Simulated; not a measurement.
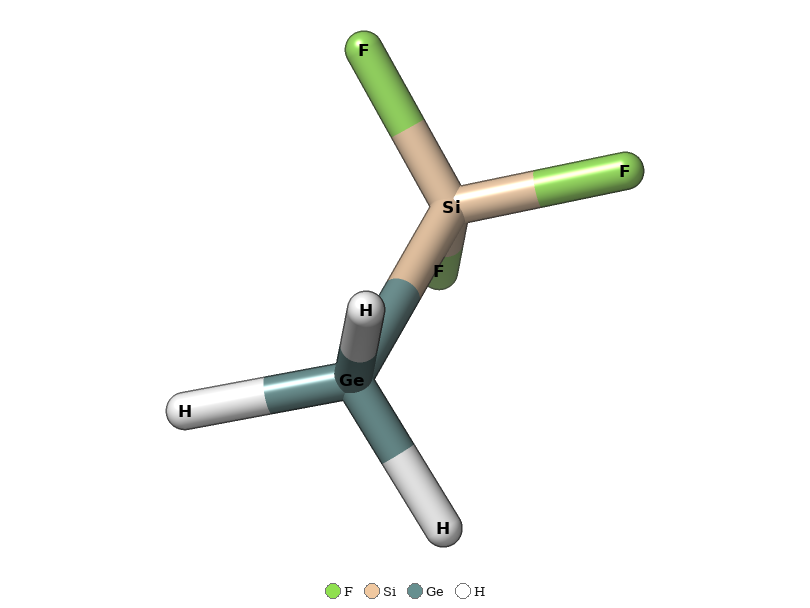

The picture shows the input geometry.

Input:

```yaml
crystal:
  periodic: [false, false, false]
  atoms:
    - {symbol: F, position_ang: [1.798406, -0.601907, 1.268659]}
    - {symbol: Si, position_ang: [0.575256, -0.950491, 0.329259]}
    - {symbol: F, position_ang: [-0.359359, -1.938631, 1.135502]}
    - {symbol: F, position_ang: [1.152933, -1.760466, -0.899669]}
    - {symbol: Ge, position_ang: [-0.584346, 0.989956, -0.362396]}
    - {symbol: H, position_ang: [-1.100226, 1.733465, 0.874669]}
    - {symbol: H, position_ang: [-1.763232, 0.579465, -1.251789]}
    - {symbol: H, position_ang: [0.372568, 1.891610, -1.150135]}
basis:
  gaussian: {orbitals: "6-31G*"}
hamiltonian: {xc: {name: BLYP}}
md: {timestep: 0.5 fs, n_steps: 20, ensemble: nvt_langevin, temperature: 1000, initial_velocities: maxwell_boltzmann, friction: 0.01, seed: 872}
```

Command:

```sh
dft run in.yaml --threads 4 --pin off --events-out ev --progress --plain --max-ram 10444MiB
```

Output (its end):

```
mean field -72592.49056131 eV, -2667.7248231707 hartree, gradient 2.0e-5 eV, S^2 0.000000; 1 other end points of the search recorded, 0 dependent functions left out
the calculation of the forces begins
reference -72592.49091901 eV, -2667.7248363159 hartree; 38, 38 occupied and 67, 67 virtual orbitals, 1081 factors
md step    20: t =    10.00 fs  T =   745.2 K  F+E_penalty+E_count = -72592.49056131 eV  E_kin = 0.770568 eV  (27 SCF iters)
Total energy: -72592.49091901 eV, -2667.7248363159 hartree
Atom 0 at     1.781308    -0.524529     1.252229 Å, force    -0.321265    -0.124612    -0.382926 eV/Å
Atom 1 at     0.562115    -0.927611     0.242350 Å, force     0.201346    -0.608204     2.424740 eV/Å
Atom 2 at    -0.362377    -2.003870     1.054640 Å, force     0.101720     0.565726    -0.188300 eV/Å
Atom 3 at     1.159622    -1.796803    -0.923878 Å, force     0.651280    -0.527384    -1.394331 eV/Å
Atom 4 at    -0.571872     1.001321    -0.300132 Å, force    -0.456321     0.950312    -0.786771 eV/Å
Atom 5 at    -1.065885     1.750053     0.961644 Å, force    -0.157731    -0.163050     0.078179 eV/Å
Atom 6 at    -1.723577     0.582791    -1.275275 Å, force     0.001530     0.188429     0.206515 eV/Å
Atom 7 at     0.326028     2.050675    -1.043721 Å, force    -0.020560    -0.281217     0.042894 eV/Å
Dipole moment:    -0.198859     0.348291    -0.168620 e Å
```

The run converged.

Timing: the run behind this (8 atoms in its input) took 24 s of wall time on 4 threads of Arm Neoverse V1. The host was shared, so the time is rough. The program was a development build.
